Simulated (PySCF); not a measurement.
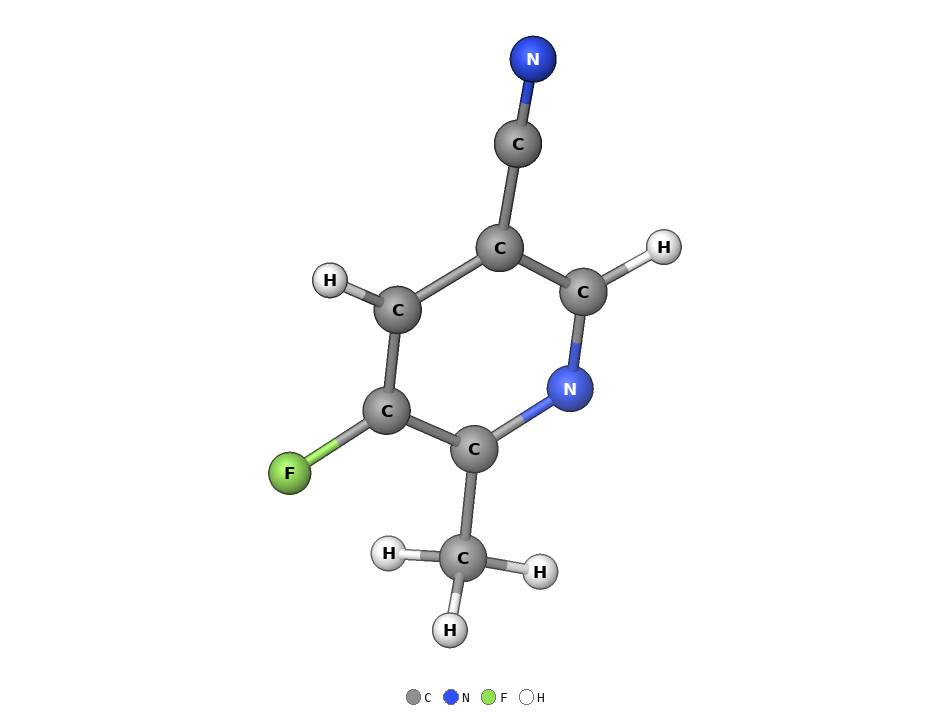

Every bond is drawn as one stick, whatever its order.

The geometry was computed by an optimisation with GFN2-xTB. No frequency run is at hand to confirm it as a minimum.

Identify the structure.

It has 15 atoms: 7 carbon, 5 hydrogen, 1 fluorine and 2 nitrogen (C7H5FN2). SMILES: `Cc1ncc(C#N)cc1F`. Independent rings (smallest set): 1 of 6 members, 1 of them aromatic. Among its groups: nitrile, C–F bond. This geometry has Cs symmetry. Coordination: 1 C tetrahedral; 5 C trigonal planar; 1 N bent; 1 C linear.

The parts below concern this one geometry. Atoms keep their numbers from picture to picture.

## Shape

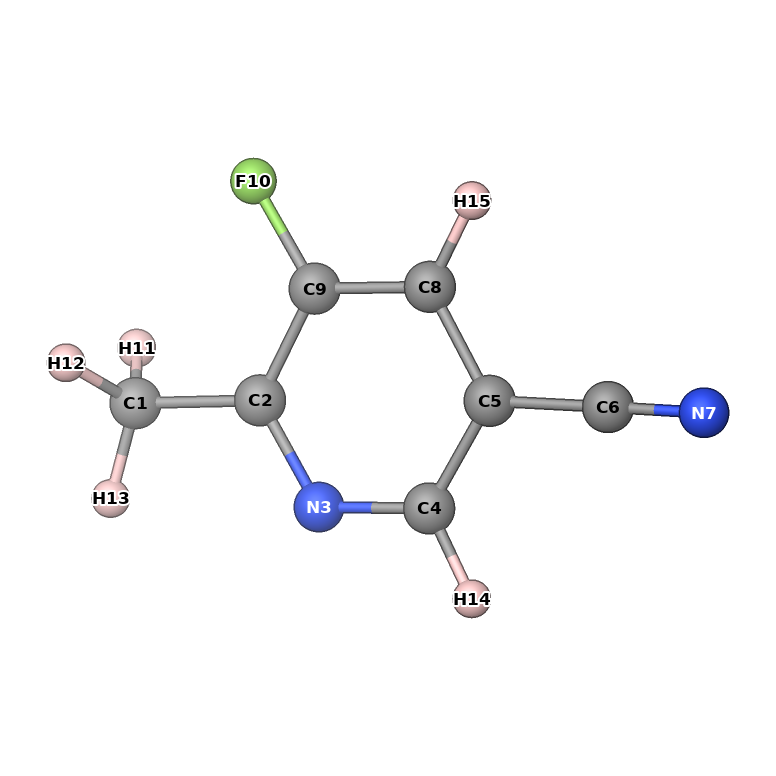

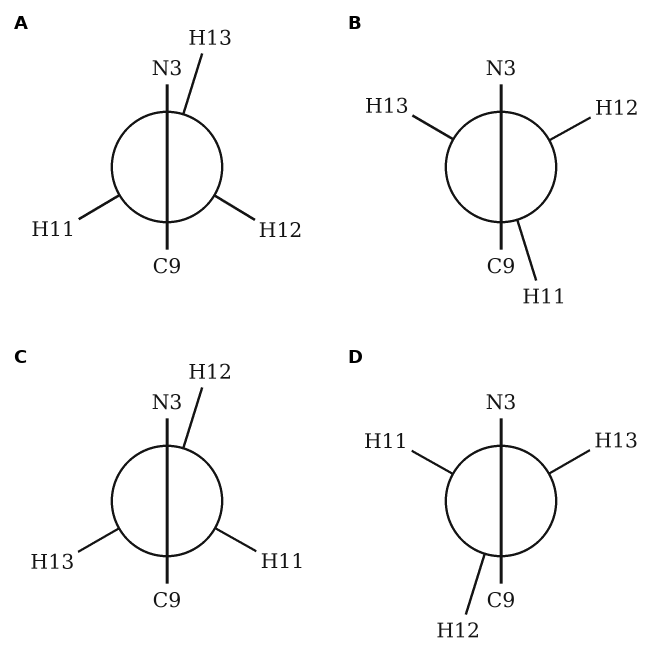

Distant atoms are faded towards the background colour. Bonds that would overlap in a projection are set slightly apart. No frequency run is at hand to confirm it as a minimum.

> Which Newman projection shows the view along C2–C1, with C2 in front?

A. The torsion angle N3–C2–C1–H11 is −121°, anticlinal.

## Electronic properties

No frequency run is at hand to confirm it as a minimum. Properties computed with PBE0/def2-SVPD, gas phase (PySCF 2.14.0). Excitations: vertical, linear response.

Predict the main results.

- dipole moment: 3.45 D
- HOMO energy (Kohn–Sham orbital): −7.99 eV
- LUMO energy (Kohn–Sham orbital): −2.08 eV
- HOMO–LUMO gap: 5.90 eV
- mean static polarisability: 93.7 bohr³
- lowest vertical singlet excitation: 4.64 eV
- its oscillator strength: 0.001
- brightest of the 6 lowest singlets: 6.54 eV
- its oscillator strength: 0.28

## Ring current

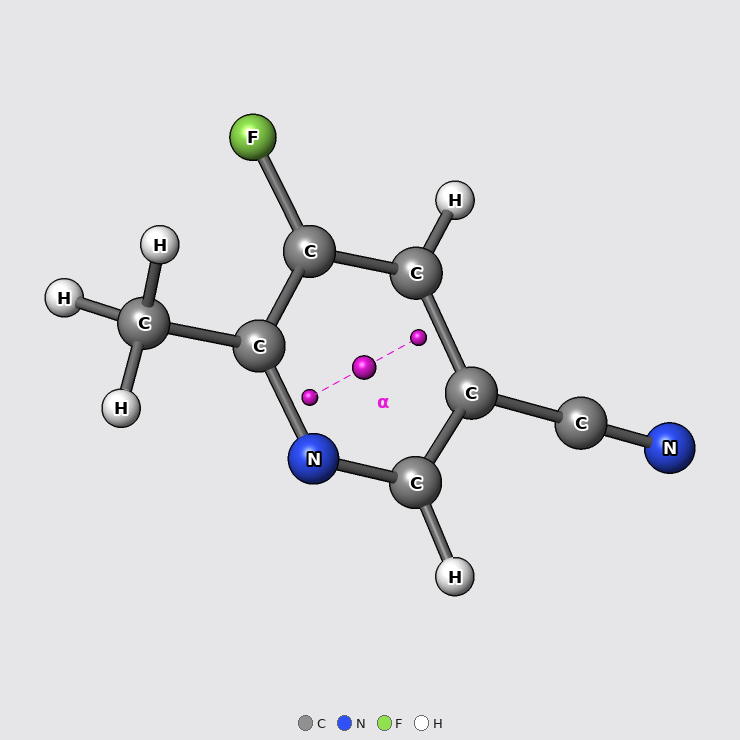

The small points mark where nucleus-independent chemical shifts (NICS) were computed: at the centre of each lettered ring and 1 Å above and below it. No frequency run is at hand to confirm it as a minimum. Method: GIAO PBE0/pcSseg-1 NMR shielding, non-relativistic, gas phase (PySCF 2.14.0).

Give NICS(0), NICS(1) and the out-of-plane component NICS(1)zz for each ring (means of the two sides).

| ring | members | NICS(0) | NICS(1) | NICS(1)zz |
| --- | --- | --- | --- | --- |
| α | C5N | −9.2 | −11.2 | −26.0 |

Values in ppm.

> What do the values say about the ring currents?

Ring α: diatropic, as in an aromatic ring. NICS is one index among several.

## Charges

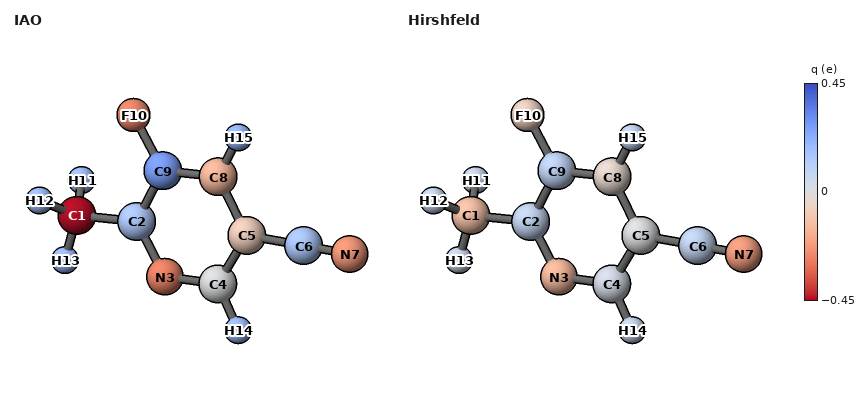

Atomic charges of one calculation by 2 schemes, on one colour scale. No frequency run is at hand to confirm it as a minimum. Method: PBE0/pcSseg-1 (PySCF 2.14.0).

> Which scheme gives the most polar picture (largest mean size of the charges)?

The IAO charges are the largest in size here.

> On which atom do the schemes disagree most?

On C1 (from −0.44 to −0.12 e).

List the charges (e), one line for each set of equivalent atoms.

```
    atom    IAO  Hirshfeld
      C1  −0.44      −0.12
      C2   0.13       0.07
      N3  −0.27      −0.14
      C4   0.00       0.03
      C5  −0.08       0.00
      C6   0.14       0.08
      N7  −0.22      −0.21
      C8  −0.14      −0.03
      C9   0.26       0.09
     F10  −0.26      −0.07
H11, H12   0.17       0.05
     H13   0.17       0.05
     H14   0.17       0.06
     H15   0.19       0.07
```

## NMR shielding

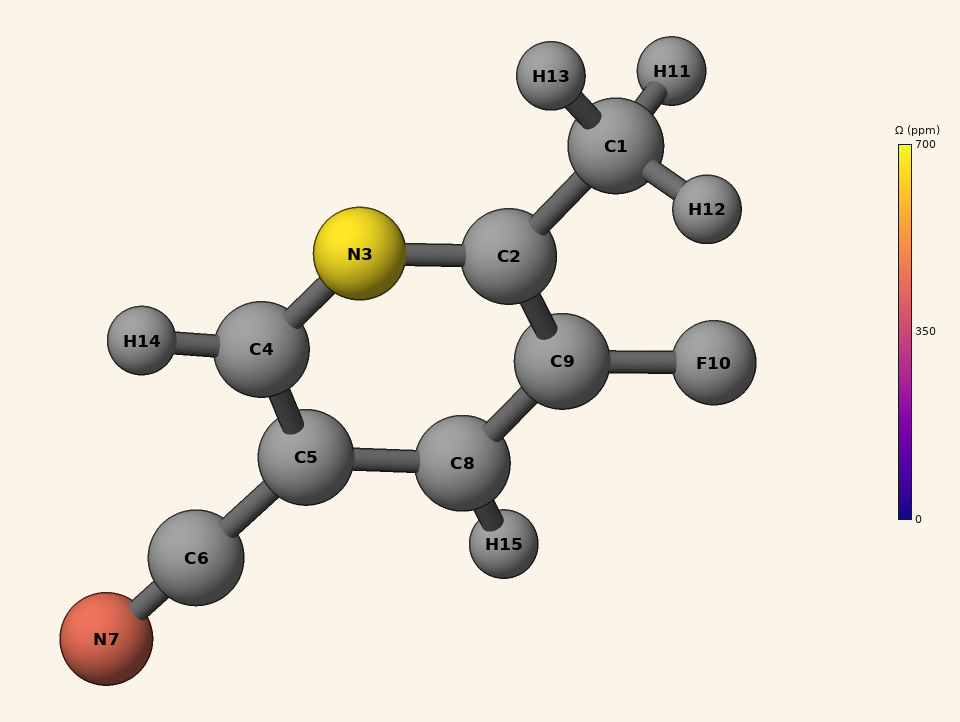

The N atoms are coloured by the span of their shielding tensor. No frequency run is at hand to confirm it as a minimum. Properties computed with GIAO PBE0/pcSseg-1 NMR shielding, non-relativistic, gas phase (PySCF 2.14.0). Principal shieldings σ11 ≤ σ22 ≤ σ33, span Ω = σ33 − σ11, skew κ = 3(σiso − σ22)/Ω.

> Which N atom has the most anisotropic shielding?

N3, with a span of 661 ppm.

Give the shielding tensors of the N atoms.

| atom | σ11 | σ22 | σ33 | σiso | Ω | κ |
| --- | --- | --- | --- | --- | --- | --- |
| N3 | −395.4 | −163.9 | 265.6 | −97.9 | 661.0 | 0.30 |
| N7 | −212.7 | −191.2 | 233.2 | −56.9 | 446.0 | 0.90 |

Shieldings and span in ppm.

Wall-clock times with 15 atoms in the input: PBE0/pcSseg-1 NMR shielding, 21 s; TDDFT PBE0/def2-SVPD, 28 s. They ran on one thread of AMD EPYC 9R45. This isn't a like-for-like benchmark. The hosts were shared with other jobs, which can slow a run.
